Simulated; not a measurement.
Input file:

```
crystal:
  periodic: [false, false, false]
  atoms:
    - {symbol: Cu, position_ang: [-1.185143, -1.202031, 0.002395]}
    - {symbol: N, position_ang: [0.882693, -1.045956, 0.088611]}
    - {symbol: C, position_ang: [1.293752, 0.303844, -0.295737]}
    - {symbol: C, position_ang: [0.285580, 1.298023, 0.291902]}
    - {symbol: N, position_ang: [-1.058691, 0.867461, -0.090506]}
    - {symbol: H, position_ang: [1.199933, -1.323493, 1.018504]}
    - {symbol: H, position_ang: [1.130022, -1.803016, -0.551035]}
    - {symbol: H, position_ang: [2.320964, 0.562014, 0.019233]}
    - {symbol: H, position_ang: [1.267819, 0.365640, -1.396665]}
    - {symbol: H, position_ang: [0.348914, 1.274449, 1.392800]}
    - {symbol: H, position_ang: [0.528760, 2.328395, -0.024656]}
    - {symbol: H, position_ang: [-1.341185, 1.178673, -1.020917]}
    - {symbol: H, position_ang: [-1.818838, 1.105159, 0.549211]}
    - {symbol: F, position_ang: [-2.966065, -0.928633, 0.232675]}
    - {symbol: F, position_ang: [-0.888525, -2.980541, -0.215796]}
basis:
  gaussian: {orbitals: def2-TZVP, initial_orbitals: start.molden}
magnetization: {spin_polarized: true, initial_magnetization: 1}
hamiltonian: {xc: pbe0, dispersion: d4}
scf: {omitted_lower_state_checks: [starts]}
output: {orbitals: {seedname: orbitals}}
```

Launched as:

```sh
dft run in.yaml --threads 4 --pin off --events-out ev --progress --plain --max-ram 4787MiB
```

Geometry: r2SCAN-D4/def2-SVP.

The calculation used UKS PBE0-D4/def2-TZVP.

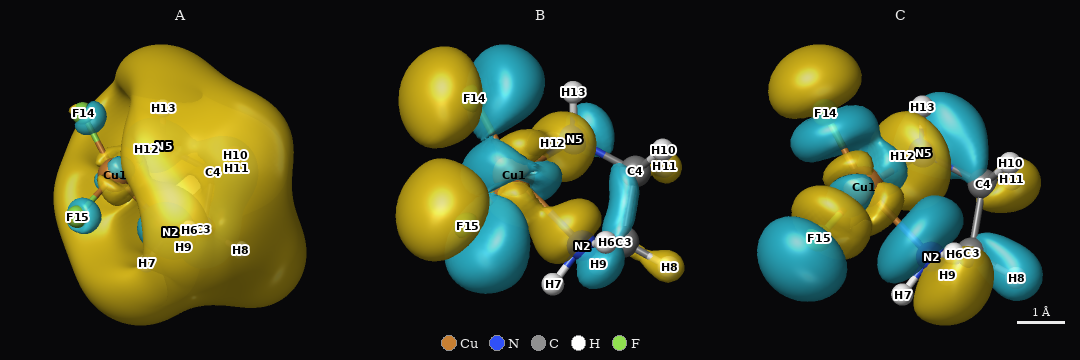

C₂H₈CuF₂N₂ (Cu(en)F2) (doublet). Three frontier orbitals at ±0.05 Å⁻³ᐟ² (yellow and cyan are the two phases), in no order.

> Which picture is the HOMO−1, the HOMO and the LUMO? All are α orbitals.

B is the HOMO−1 (α) (−7.60 eV). It lies mainly on F14 (about 30 %), F15 (about 30 %) and Cu1 (about 30 %). C is the HOMO (α) (−7.00 eV). Its weight (Hirshfeld) is mainly on F14 (about 25 %), F15 (about 25 %), Cu1 (about 25 %), N2 (about 10 %) and N5 (about 10 %). A is the LUMO (α) (−0.22 eV). It lies mainly on Cu1 (about 20 %), H6 (about 10 %), H12 (about 10 %), C3 (about 5 %), C4 (about 5 %), N2 (about 5 %) and N5 (about 5 %).

> What is the gap between the highest occupied and lowest empty α orbitals?

6.78 eV between the orbital energies.

Cost: the PBE0-D4/def2-TZVP single point behind this (15 atoms in its input) needed 25 s of wall time on 4 threads of Arm Neoverse V1. The host was shared, so the time is rough. The program was a development build.
